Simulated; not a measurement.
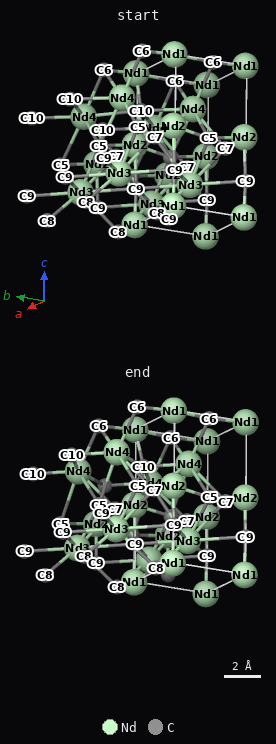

The structure of crystalline Nd2C3 (a generated structure, set up in P1) (coarse preliminary run) before (top) and after (bottom) a relaxation, at one scale.

Style: ball-and-stick. Shown: the cell of the calculation, repeated 2 × 2 × 1 with one cell outlined, from a free direction.

These are results of DFT PBE, scalar-relativistic, plane waves, PAW; 4f electrons in the core of a trivalent norm-conserving potential, not measurements. Set-up: plane-wave cutoff 660 eV; k-point mesh 6 × 6 × 4; occupations gaussian; smearing width 0.2 eV; no spin polarisation; cell and atoms relaxed; force threshold 0.025 eV/Å; at most 60 steps.

**Describe what moved and what it gained.**

The run was cut off at its time limit before the relaxation converged, so the last structure is only a point on the way. C10 moves most relative to the cell: 0.24 Å roughly along [−1 −1 0]. By element the largest moves are C 0.24 Å, Nd 0.23 Å. Cell: a 4.542 → 4.543 Å (0.0 %), b 4.465 → 4.514 Å (+1.1 %), c 8.861 → 8.920 Å (+0.7 %), α 90.6° → 90.2°, γ 89.9° → 89.5°. Volume +1.8 %. Among the contacts that change: Nd4–C10 3.367 → 3.816 Å, Nd4–C10 (another image) 3.013 → 2.617 Å, Nd2–Nd4 3.518 → 3.814 Å, Nd2–C9 2.548 → 2.255 Å. Bond angles that change, for instance: C7–Nd2–C10 89.6° → 75.1°, Nd4–C10–Nd4 172.8° → 158.7°, C7–Nd2–C9 85.8° → 98.0°. The space group stays P1 (No. 1). After 2 geometry steps the energy has fallen by 195 meV per atom. The largest force component goes from 5.5 to 0.92 eV/Å. The pressure goes from 4.52 to 1.80 GPa. Cost: 8.9 min on 1 thread of Arm Neoverse V1, on a shared host, peak memory 0.99 GiB.
